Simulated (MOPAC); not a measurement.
**SnH₃F (charge +1): geometry relaxation (part 1 of 2)**

SnH₃F, charge +1, multiplicity 2, computed with PM3, unrestricted (MOPAC 23.2.5).

The geometry was optimised with PM3.

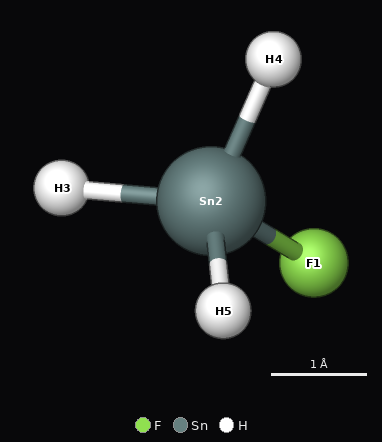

The structure as given in the input (ball-and-stick view, seen at a tilt; atoms are numbered from 1 in the order of the input). Sticks mark near contacts.

**The input (mol.mop)**
```
PM3 CYCLES=300 CHARGE=1 DISP DOUBLET GNORM=0.05 UHF THREADS=1 AUX(PRECISION=6)
FH3Sn, PM3

F     -1.302998 1     0.719322 1     1.011316 1
Sn     0.098759 1    -0.064095 1    -0.064978 1
H     -0.481355 1    -0.090126 1    -1.652613 1
H      0.359462 1    -1.615802 1     0.553215 1
H      1.448559 1     0.938008 1     0.113481 1
```

Launched with:
```bash
mopac mol.mop
```

**What the program printed**
```
MOPAC v23.2.5
PM3 CALCULATION RESULTS

 *  PM3        - The PM3 Hamiltonian to be used
 *  DOUBLET    - SPIN STATE DEFINED AS A DOUBLET
 *  UHF        - UNRESTRICTED HARTREE-FOCK CALCULATION
 *
 *
 *
 *                 CHARGE ON SYSTEM = +1
 *
 *
 *
 *  THREADS=1  - MULTI-THREADING NOT USED
 *  CYCLES=    - DO A MAXIMUM OF 300 STEPS
 *  GNORM      - EXIT WHEN GRADIENT NORM DROPS BELOW 0.050
 *  AUX        - OUTPUT AUXILIARY INFORMATION
 *  DISP       - PRINT DISPERSION AND HYDROGEN BOND ENERGIES
PM3 CYCLES=300 CHARGE=1 DISP DOUBLET GNORM=0.05 UHF THREADS=1 AUX(PRECISION=6)
 FH3Sn, PM3

   ATOM   CHEMICAL          X               Y               Z
  NUMBER   SYMBOL      (ANGSTROMS)     (ANGSTROMS)     (ANGSTROMS)

     1       F         -1.30299800  *   0.71932200  *   1.01131600  *
     2      Sn          0.09875900  *  -0.06409500  *  -0.06497800  *
     3       H         -0.48135500  *  -0.09012600  *  -1.65261300  *
     4       H          0.35946200  *  -1.61580200  *   0.55321500  *
     5       H          1.44855900  *   0.93800800  *   0.11348100  *

          CARTESIAN COORDINATES

    NO.       ATOM           X           Y           Z

     1         F         -1.3030      0.7193      1.0113
     2        Sn          0.0988     -0.0641     -0.0650
     3         H         -0.4814     -0.0901     -1.6526
     4         H          0.3595     -1.6158      0.5532
     5         H          1.4486      0.9380      0.1135

           Empirical Formula: H3 F Sn  =     5 atoms

      MOLECULAR POINT GROUP   :   C3v

 DOUBLET STATE CALCULATION

          UHF CALCULATION, NO. OF ALPHA ELECTRONS =    7
                           NO. OF BETA  ELECTRONS =    6

          Geometry optimization using EF

          DIAGONAL MATRIX USED AS START HESSIAN
```

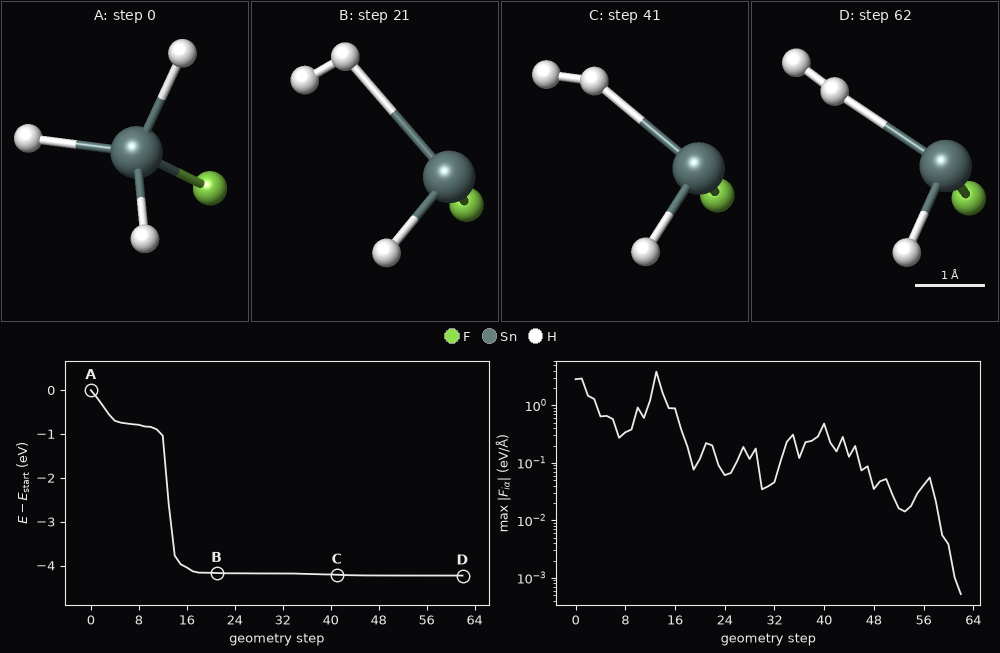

Frames of the relaxation (ball-and-stick view, seen at a tilt) above the curves, on which the letters mark them (steps are counted from 0).

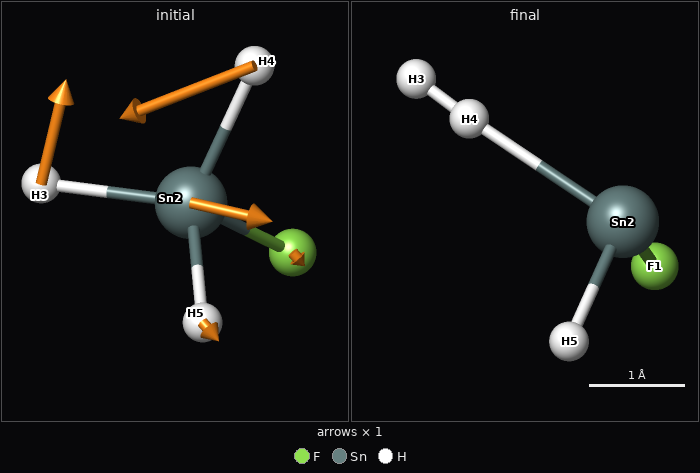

Before (left) and after (right) the relaxation, at one scale (ball-and-stick view, seen at a tilt). The orange arrows give the displacements, at true length. Over 62 geometry steps the energy falls by 4.228 eV. Largest force component: 2.8 eV/Å at the start, 0.00052 eV/Å at the end. The atom that moves furthest after the best rigid fit is H4 (1.66 Å). By element the largest moves are H 1.66 Å, Sn 0.92 Å, F 0.20 Å. Among the contacts that change: H3–H4 2.811 → 0.722 Å, Sn2–H3 1.691 → 2.691 Å, Sn2–H4 1.691 → 1.972 Å, F1–Sn2 1.933 → 1.900 Å. New bonds form: H3–H4 (2.81 → 0.72 Å). Bonds break: Sn2–H3 (1.69 → 2.69 Å). Among the angles that change: H4–Sn2–H5 112.5° → 103.2°, F1–Sn2–H4 106.3° → 97.3°, F1–Sn2–H5 106.3° → 114.8°. (Atoms are counted from 1 in the order of the input.)

```
 CYCLE:     1 TIME:   0.008 TIME LEFT:  2.00D  GRAD.:    99.385 HEAT:  256.2803
 CYCLE:     2 TIME:   0.004 TIME LEFT:  2.00D  GRAD.:   109.569 HEAT:  252.4960
 CYCLE:     3 TIME:   0.000 TIME LEFT:  2.00D  GRAD.:    49.021 HEAT:  248.1412
 CYCLE:     4 TIME:   0.004 TIME LEFT:  2.00D  GRAD.:    40.089 HEAT:  243.6546
 CYCLE:     5 TIME:   0.000 TIME LEFT:  2.00D  GRAD.:    30.924 HEAT:  240.1846
 CYCLE:     6 TIME:   0.004 TIME LEFT:  2.00D  GRAD.:    23.831 HEAT:  239.2139
 CYCLE:     7 TIME:   0.000 TIME LEFT:  2.00D  GRAD.:    17.625 HEAT:  238.7531
 CYCLE:     8 TIME:   0.000 TIME LEFT:  2.00D  GRAD.:    12.556 HEAT:  238.3575
 CYCLE:     9 TIME:   0.004 TIME LEFT:  2.00D  GRAD.:    12.628 HEAT:  238.0624
 CYCLE:    10 TIME:   0.000 TIME LEFT:  2.00D  GRAD.:    17.348 HEAT:  237.1817
 CYCLE:    11 TIME:   0.000 TIME LEFT:  2.00D  GRAD.:    40.544 HEAT:  236.9681
 CYCLE:    12 TIME:   0.004 TIME LEFT:  2.00D  GRAD.:    25.977 HEAT:  235.6627
 CYCLE:    13 TIME:   0.000 TIME LEFT:  2.00D  GRAD.:    45.228 HEAT:  232.3643
 CYCLE:    14 TIME:   0.004 TIME LEFT:  2.00D  GRAD.:   158.305 HEAT:  196.2256
 CYCLE:    15 TIME:   0.000 TIME LEFT:  2.00D  GRAD.:    62.201 HEAT:  169.2450
 CYCLE:    16 TIME:   0.004 TIME LEFT:  2.00D  GRAD.:    37.843 HEAT:  164.6801
 CYCLE:    17 TIME:   0.000 TIME LEFT:  2.00D  GRAD.:    36.014 HEAT:  163.0446
 CYCLE:    18 TIME:   0.000 TIME LEFT:  2.00D  GRAD.:    16.129 HEAT:  161.0286
 CYCLE:    19 TIME:   0.004 TIME LEFT:  2.00D  GRAD.:     6.822 HEAT:  160.3133
 CYCLE:    20 TIME:   0.000 TIME LEFT:  2.00D  GRAD.:     3.855 HEAT:  160.2670
 CYCLE:    21 TIME:   0.004 TIME LEFT:  2.00D  GRAD.:     5.819 HEAT:  160.2184
 CYCLE:    22 TIME:   0.000 TIME LEFT:  2.00D  GRAD.:     9.232 HEAT:  160.1091
 CYCLE:    23 TIME:   0.000 TIME LEFT:  2.00D  GRAD.:     9.992 HEAT:  160.0024
 CYCLE:    24 TIME:   0.000 TIME LEFT:  2.00D  GRAD.:     4.795 HEAT:  159.9718
 CYCLE:    25 TIME:   0.004 TIME LEFT:  2.00D  GRAD.:     2.452 HEAT:  159.9611
 CYCLE:    26 TIME:   0.000 TIME LEFT:  2.00D  GRAD.:     2.799 HEAT:  159.9519
 CYCLE:    27 TIME:   0.000 TIME LEFT:  2.00D  GRAD.:     4.738 HEAT:  159.9404
 CYCLE:    28 TIME:   0.004 TIME LEFT:  2.00D  GRAD.:     8.195 HEAT:  159.9150
 CYCLE:    29 TIME:   0.000 TIME LEFT:  2.00D  GRAD.:     4.030 HEAT:  159.8864
 CYCLE:    30 TIME:   0.000 TIME LEFT:  2.00D  GRAD.:     6.438 HEAT:  159.8832
 CYCLE:    31 TIME:   0.000 TIME LEFT:  2.00D  GRAD.:     1.576 HEAT:  159.8702
 CYCLE:    32 TIME:   0.004 TIME LEFT:  2.00D  GRAD.:     1.422 HEAT:  159.8676
 CYCLE:    33 TIME:   0.000 TIME LEFT:  2.00D  GRAD.:     2.194 HEAT:  159.8632
 CYCLE:    34 TIME:   0.000 TIME LEFT:  2.00D  GRAD.:     5.226 HEAT:  159.8494
 CYCLE:    35 TIME:   0.004 TIME LEFT:  2.00D  GRAD.:    11.842 HEAT:  159.8278
 CYCLE:    36 TIME:   0.000 TIME LEFT:  2.00D  GRAD.:    11.384 HEAT:  159.7228
 CYCLE:    37 TIME:   0.000 TIME LEFT:  2.00D  GRAD.:     4.980 HEAT:  159.6435
 CYCLE:    38 TIME:   0.004 TIME LEFT:  2.00D  GRAD.:     9.391 HEAT:  159.5447
 CYCLE:    39 TIME:   0.000 TIME LEFT:  2.00D  GRAD.:    10.713 HEAT:  159.4667
 CYCLE:    40 TIME:   0.000 TIME LEFT:  2.00D  GRAD.:    10.379 HEAT:  159.3644
 CYCLE:    41 TIME:   0.004 TIME LEFT:  2.00D  GRAD.:    15.865 HEAT:  159.3535
 CYCLE:    42 TIME:   0.000 TIME LEFT:  2.00D  GRAD.:     8.821 HEAT:  159.2199
 CYCLE:    43 TIME:   0.000 TIME LEFT:  2.00D  GRAD.:     6.156 HEAT:  159.0826
 CYCLE:    44 TIME:   0.004 TIME LEFT:  2.00D  GRAD.:    12.298 HEAT:  158.9763
 CYCLE:    45 TIME:   0.000 TIME LEFT:  2.00D  GRAD.:     5.142 HEAT:  158.9217
 CYCLE:    46 TIME:   0.000 TIME LEFT:  2.00D  GRAD.:     9.212 HEAT:  158.8629
 CYCLE:    47 TIME:   0.004 TIME LEFT:  2.00D  GRAD.:     2.923 HEAT:  158.8333
 CYCLE:    48 TIME:   0.000 TIME LEFT:  2.00D  GRAD.:     3.324 HEAT:  158.8229
 CYCLE:    49 TIME:   0.000 TIME LEFT:  2.00D  GRAD.:     1.786 HEAT:  158.8078
 CYCLE:    50 TIME:   0.004 TIME LEFT:  2.00D  GRAD.:     2.204 HEAT:  158.8021
 CYCLE:    51 TIME:   0.000 TIME LEFT:  2.00D  GRAD.:     1.856 HEAT:  158.7914
 CYCLE:    52 TIME:   0.004 TIME LEFT:  2.00D  GRAD.:     1.250 HEAT:  158.7869
 CYCLE:    53 TIME:   0.000 TIME LEFT:  2.00D  GRAD.:     0.870 HEAT:  158.7858
 CYCLE:    54 TIME:   0.000 TIME LEFT:  2.00D  GRAD.:     0.627 HEAT:  158.7854
 CYCLE:    55 TIME:   0.000 TIME LEFT:  2.00D  GRAD.:     0.705 HEAT:  158.7845
 CYCLE:    56 TIME:   0.004 TIME LEFT:  2.00D  GRAD.:     1.433 HEAT:  158.7825
 CYCLE:    57 TIME:   0.000 TIME LEFT:  2.00D  GRAD.:     2.006 HEAT:  158.7800
 CYCLE:    58 TIME:   0.000 TIME LEFT:  2.00D  GRAD.:     2.584 HEAT:  158.7754
 CYCLE:    59 TIME:   0.004 TIME LEFT:  2.00D  GRAD.:     0.978 HEAT:  158.7727
 CYCLE:    60 TIME:   0.000 TIME LEFT:  2.00D  GRAD.:     0.259 HEAT:  158.7720
 CYCLE:    61 TIME:   0.000 TIME LEFT:  2.00D  GRAD.:     0.181 HEAT:  158.7719
 CYCLE:    62 TIME:   0.000 TIME LEFT:  2.00D  GRAD.:     0.056 HEAT:  158.7719
 CYCLE:    63 TIME:   0.004 TIME LEFT:  2.00D  GRAD.:     0.023 HEAT:  158.7719

     GRADIENT =  0.02347 IS LESS THAN CUTOFF =  0.05000

 -------------------------------------------------------------------------------
 PM3 CYCLES=300 CHARGE=1 DISP DOUBLET GNORM=0.05 UHF THREADS=1 AUX(PRECISION=6)
 FH3Sn, PM3

     GEOMETRY OPTIMISED USING EIGENVECTOR FOLLOWING (EF).
     SCF FIELD WAS ACHIEVED

                              PM3 CALCULATION

          FINAL HEAT OF FORMATION =        158.77189 KCAL/MOL =     664.30158 KJ/MOL

          TOTAL ENERGY            =     -12901.63895 KCAL/MOL = ELECTRONIC ENERGY + CORE-CORE REPULSION
          ENERGY OF ATOMS         =      13060.41084 KCAL/MOL
                              SUM =        158.77189 KCAL/MOL
          DISPERSION ENERGY       =          0.00000 KCAL/MOL
                              SUM =        158.77189 KCAL/MOL = FINAL HEAT OF FORMATION

          TOTAL ENERGY            =       -559.46802 EV
          ELECTRONIC ENERGY       =       -923.84137 EV
          CORE-CORE REPULSION     =        364.37336 EV
          COSMO AREA              =         97.08 SQUARE ANGSTROMS
          COSMO VOLUME            =         83.24 CUBIC ANGSTROMS

          GRADIENT NORM           =          0.02347          =       0.01050 PER ATOM
          IONIZATION POTENTIAL    =         16.391584 EV
          ALPHA SOMO LUMO (EV)    =        -16.392 -7.422
          BETA  SOMO LUMO (EV)    =        -18.314 -8.486
          NO. OF ALPHA ELECTRONS  =          7
          NO. OF BETA  ELECTRONS  =          6
          MOLECULAR WEIGHT        =        140.7121         POINT GROUP:  C1

          MOLECULAR DIMENSIONS (Angstroms)

            Atom       Atom       Distance
            H     5    H     3     3.51655
            H     3    F     1     2.69601
           Sn     2    H     3     0.77470

          SCF CALCULATIONS        =         66

          WALL-CLOCK TIME         =      0.105 SECONDS
          COMPUTATION TIME        =      0.100 SECONDS

   ATOM   CHEMICAL          X               Y               Z
  NUMBER   SYMBOL      (ANGSTROMS)     (ANGSTROMS)     (ANGSTROMS)

     1       F         -1.39593879  *   0.70828177  *   0.84820433  *
     2      Sn          0.25820442  *   0.00299701  *   0.23573023  *
     3       H         -0.78966598  *  -1.48498841  *  -1.74619740  *
     4       H         -0.46285480  *  -1.07750207  *  -1.24809084  *
     5       H          1.25244238  *   1.11443938  *  -0.54666286  *

                             CARTESIAN COORDINATES

   1    F       -1.395938785     0.708281774     0.848204329
   2   Sn        0.258204418     0.002997013     0.235730227
   3    H       -0.789665982    -1.484988413    -1.746197396
   4    H       -0.462854795    -1.077502065    -1.248090844
   5    H        1.252442384     1.114439378    -0.546662858

           Empirical Formula: H3 F Sn  =     5 atoms

      MOLECULAR POINT GROUP   :   C1

          ALPHA EIGENVALUES
 -26.33828 -24.15837 -21.83907 -21.07660 -20.54932 -19.53745 -16.39158  -7.42234
  -5.66448  -4.83618  -2.69775

           BETA EIGENVALUES
 -25.91759 -24.01953 -21.49441 -20.63332 -20.52891 -18.31378  -8.48625  -6.98375
  -4.98452  -3.65136  -2.65071

              NET ATOMIC CHARGES AND DIPOLE CONTRIBUTIONS

  ATOM NO.   TYPE          CHARGE      No. of ELECS.   s-Pop       p-Pop
    1          F          -0.345827        7.3458     1.66871     5.67712
    2         Sn           1.382168        2.6178     1.42472     1.19311
    3          H           0.216022        0.7840     0.78398
    4          H          -0.104266        1.1043     1.10427
    5          H          -0.148098        1.1481     1.14810
 DIPOLE           X         Y         Z       TOTAL
 POINT-CHG.     2.414    -3.372    -2.025     4.615
 HYBRID        -0.743     0.331    -0.167     0.830
 SUM            1.671    -3.041    -2.193     4.104

          ATOMIC ORBITAL ELECTRON POPULATIONS

     Atom    s        px        py        pz
    1  F   1.66871   1.84415   1.91751   1.91546
    2 Sn   1.42472   0.48957   0.44360   0.25994
    3  H   0.78398
    4  H   1.10427
    5  H   1.14810

                    (SZ)    =    0.500000
                    (S**2)  =    0.777609

          ATOMIC ORBITAL SPIN POPULATIONS

    Atom   Total    s     px     py     pz
         Atomic
    1  F  0.0682  0.001  0.025  0.047 -0.005
    2 Sn  0.5685  0.377 -0.030  0.201  0.021
    3  H  0.0164  0.016
    4  H -0.0011 -0.001
    5  H  0.3480  0.348

 *                    *
 * JOB ENDED NORMALLY *
 *                    *

 TOTAL JOB TIME:             0.11 SECONDS

 == MOPAC DONE ==
```

**Trajectory as extended XYZ (Å, eV, eV/Å), 63 frames, from step=0 to step=62**
```
5
Properties=species:S:1:pos:R:3:forces:R:3 step=0 energy=11.11337
F    -1.3030    0.7193    1.0113    0.7766  -0.5936  -0.7207
Sn    0.0988   -0.0641   -0.0650    0.0291   2.8445   2.1026
H    -0.4814   -0.0901   -1.6526   -0.5754  -0.7094  -1.2414
H     0.3595   -1.6158    0.5532   -0.1462  -1.4718  -0.0929
H     1.4486    0.9380    0.1135   -0.0841  -0.0696  -0.0476
5
Properties=species:S:1:pos:R:3:forces:R:3 step=1 energy=10.94926
F    -1.2611    0.6900    0.9747   -2.5004   1.2936   1.5369
Sn    0.0846   -0.0398   -0.0298    2.9254  -1.5440  -0.4372
H    -0.5027   -0.1293   -1.7930   -0.0495  -0.3377  -0.0408
H     0.3528   -1.6926    0.5228   -0.4443   0.2606  -0.7521
H     1.4490    0.9176    0.0612    0.0689   0.3275  -0.3068
5
Properties=species:S:1:pos:R:3:forces:R:3 step=2 energy=10.76042
F    -1.3070    0.7169    1.0030    0.1111  -0.1171  -0.4507
Sn    0.1050   -0.0466   -0.0254    0.1576  -0.7573   1.4653
H    -0.5119   -0.1607   -1.8657    0.0212  -0.1643   0.1202
H     0.3429   -1.7140    0.4617   -0.4722   0.5613  -0.7396
H     1.4458    0.9271    0.0240    0.1823   0.4773  -0.3952
5
Properties=species:S:1:pos:R:3:forces:R:3 step=3 energy=10.56586
F    -1.3275    0.7335    0.9929    0.4996  -0.3645  -0.6608
Sn    0.1158   -0.0548    0.0064   -0.0252   0.1974   1.2875
H    -0.5251   -0.1886   -1.9151    0.0387  -0.0516   0.1164
H     0.3260   -1.7027    0.3083   -0.3747  -0.0097  -0.3814
H     1.4468    0.9606   -0.0738   -0.1385   0.2284  -0.3617
5
Properties=species:S:1:pos:R:3:forces:R:3 step=4 energy=10.41539
F    -1.3464    0.7453    0.9660    0.4251  -0.3396  -0.4276
Sn    0.1289   -0.0582    0.0559    0.4036   0.6412   0.5330
H    -0.5432   -0.2184   -1.9654    0.0335  -0.0270   0.0898
H     0.2921   -1.7200    0.0977   -0.3276  -0.1367  -0.1260
H     1.4385    0.9933   -0.2333   -0.5346  -0.1379  -0.0691
5
Properties=species:S:1:pos:R:3:forces:R:3 step=5 energy=10.37330
F    -1.3551    0.7465    0.9451    0.1790  -0.1926  -0.1680
Sn    0.1385   -0.0551    0.0870    0.6545   0.1167  -0.0576
H    -0.5552   -0.2391   -1.9821    0.0344  -0.0316   0.0844
H     0.2590   -1.7388   -0.0341   -0.3309   0.2748   0.0220
H     1.4172    0.9941   -0.3316   -0.5370  -0.1673   0.1191
5
Properties=species:S:1:pos:R:3:forces:R:3 step=6 energy=10.35331
F    -1.3537    0.7424    0.9366   -0.0328  -0.0661  -0.0205
Sn    0.1419   -0.0531    0.0924    0.5780  -0.0777  -0.1696
H    -0.5584   -0.2431   -1.9643    0.0378  -0.0361   0.0863
H     0.2395   -1.7275   -0.0599   -0.3014   0.1489   0.0344
H     1.3972    0.9836   -0.3451   -0.2816   0.0310   0.0694
5
Properties=species:S:1:pos:R:3:forces:R:3 step=7 energy=10.33616
F    -1.3549    0.7383    0.9263   -0.1070  -0.0108   0.0536
Sn    0.1487   -0.0521    0.0975    0.2649  -0.1637  -0.1663
H    -0.5620   -0.2484   -1.9285    0.0448  -0.0447   0.0944
H     0.2037   -1.7121   -0.0916   -0.2531  -0.0530   0.0284
H     1.3681    0.9795   -0.3596    0.0504   0.2722  -0.0101
5
Properties=species:S:1:pos:R:3:forces:R:3 step=8 energy=10.32336
F    -1.3575    0.7361    0.9169   -0.0821  -0.0148   0.0707
Sn    0.1555   -0.0523    0.1020    0.0545  -0.1569  -0.1830
H    -0.5642   -0.2542   -1.8890    0.0557  -0.0559   0.1124
H     0.1655   -1.7054   -0.1237   -0.2123  -0.1117   0.0262
H     1.3462    0.9907   -0.3750    0.1842   0.3393  -0.0264
5
Properties=species:S:1:pos:R:3:forces:R:3 step=9 energy=10.28517
F    -1.3621    0.7288    0.8907   -0.0225  -0.0218   0.1316
Sn    0.1733   -0.0542    0.1075   -0.3445  -0.0656  -0.2332
H    -0.5644   -0.2686   -1.7406    0.1000  -0.1509   0.1826
H     0.0478   -1.6912   -0.1952   -0.1130  -0.1206  -0.0519
H     1.2909    1.0435   -0.3981    0.3800   0.3590  -0.0291
5
Properties=species:S:1:pos:R:3:forces:R:3 step=10 energy=10.27591
F    -1.3663    0.7160    0.8472   -0.0101   0.0063   0.3371
Sn    0.2004   -0.0578    0.1101   -0.0957   0.3267   0.8227
H    -0.5561   -0.3015   -1.4509   -0.3262  -0.9171  -0.7988
H    -0.1543   -1.6692   -0.3083   -0.0424   0.4151  -0.4108
H     1.2092    1.1486   -0.4143    0.4744   0.1690   0.0497
5
Properties=species:S:1:pos:R:3:forces:R:3 step=11 energy=10.21930
F    -1.3686    0.7256    0.8622    0.1050  -0.0789   0.2042
Sn    0.1946   -0.0566    0.1215   -0.3873   0.0979  -0.3989
H    -0.5682   -0.3260   -1.5822    0.1454  -0.5724   0.2428
H    -0.0974   -1.6803   -0.3332   -0.0461   0.6027  -0.2253
H     1.2368    1.1291   -0.4464    0.1831  -0.0493   0.1773
5
Properties=species:S:1:pos:R:3:forces:R:3 step=12 energy=10.07627
F    -1.3758    0.7253    0.8323    0.1311  -0.0982   0.2461
Sn    0.2174   -0.0575    0.1459   -0.0411   0.5260  -0.2157
H    -0.5794   -0.4244   -1.4545    0.1231  -1.1513   0.1101
H    -0.2436   -1.6461   -0.5313   -0.0841   1.2245  -0.4558
H     1.1780    1.2048   -0.5115   -0.1289  -0.5010   0.3154
5
Properties=species:S:1:pos:R:3:forces:R:3 step=13 energy=8.50915
F    -1.3673    0.7244    0.8230   -0.4318   0.1208   0.2544
Sn    0.2286   -0.0461    0.1626    0.9557   1.1704   1.5753
H    -0.5913   -0.6885   -1.4010    0.8193  -3.8545   2.1198
H    -0.3401   -1.4820   -0.7479   -1.5943   2.4016  -3.6886
H     1.1277    1.1859   -0.4893    0.2510   0.1618  -0.2609
5
Properties=species:S:1:pos:R:3:forces:R:3 step=14 energy=7.33916
F    -1.3725    0.7244    0.8185   -0.2357   0.0061   0.1719
Sn    0.2379   -0.0413    0.1732    0.7197   1.1101   1.6535
H    -0.5819   -0.8306   -1.3293   -0.3668  -0.4808  -0.7953
H    -0.4163   -1.3970   -0.9010   -0.4430  -0.8373  -0.7725
H     1.1167    1.1907   -0.5030    0.3259   0.2020  -0.2576
5
Properties=species:S:1:pos:R:3:forces:R:3 step=15 energy=7.14120
F    -1.3838    0.7312    0.8290    0.1259  -0.1595   0.0025
Sn    0.2437   -0.0340    0.1988    0.2136   0.8925   0.6144
H    -0.5967   -0.8786   -1.4243   -0.3191   0.2783  -0.7267
H    -0.4233   -1.4338   -1.0242   -0.0291  -0.8268   0.0533
H     1.1251    1.1660   -0.6083    0.0087  -0.1845   0.0565
5
Properties=species:S:1:pos:R:3:forces:R:3 step=16 energy=7.07028
F    -1.3867    0.7333    0.8406    0.0802  -0.1179  -0.0107
Sn    0.2440   -0.0237    0.2164    0.2161   0.6429   0.2774
H    -0.6130   -0.9013   -1.5275    0.1381  -0.8861   0.2860
H    -0.4061   -1.4803   -1.0938   -0.3755   0.5540  -0.6972
H     1.1332    1.1147   -0.6767   -0.0588  -0.1929   0.1445
```
